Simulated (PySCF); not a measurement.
```xyz
4
charge 0, multiplicity 1
B     0.4898    0.6822    0.6955
H     1.5164    0.0679    0.6381
H    -0.3500    0.5179    1.5332
F     0.2699    1.5983   -0.2244
```

What structure does this define?

The molecule is BFH₂. This geometry has C2v symmetry. All atoms lie on one plane. Coordination: 1 B trigonal planar.

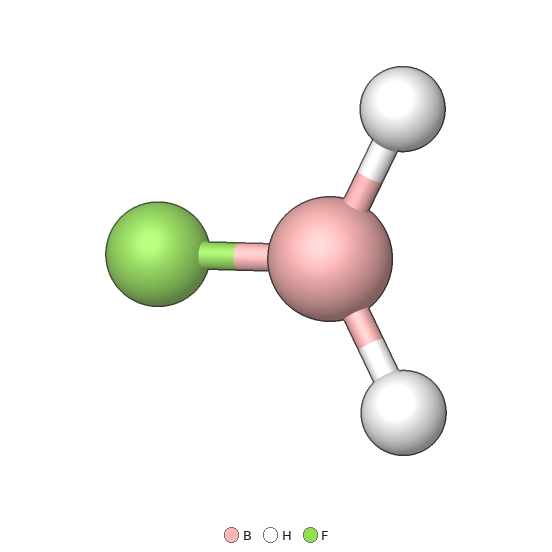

(Drawn from a calculation with PySCF.)
